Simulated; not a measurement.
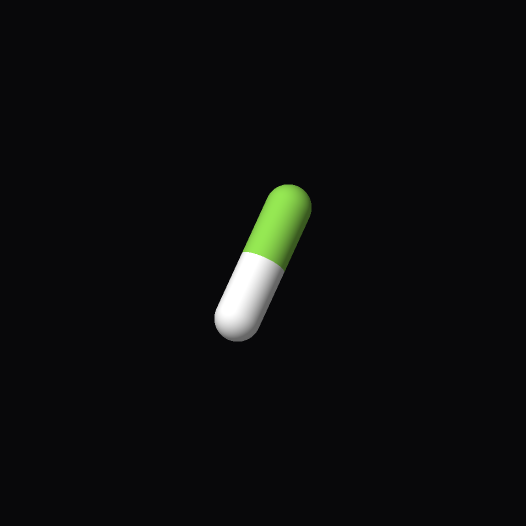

The picture shows a molecular structure as a stick model. Every bond is drawn as one stick, whatever its order. Colours: hydrogen white, fluorine green.

Computed geometry: PBE0-D4/def2-TZVP optimisation.

Give the formula.

Answer. HF, 2 atoms: 1 hydrogen and 1 fluorine.

How many bonds of each kind are drawn?

Answer. 1 F–H. Sticks follow a distance rule.

Cost: the PBE0-D4/def2-TZVP relaxation behind this (2 atoms in its input) took 0.6 s of wall time on 4 threads of Arm Neoverse V1. The host was shared, and the program was a development build.
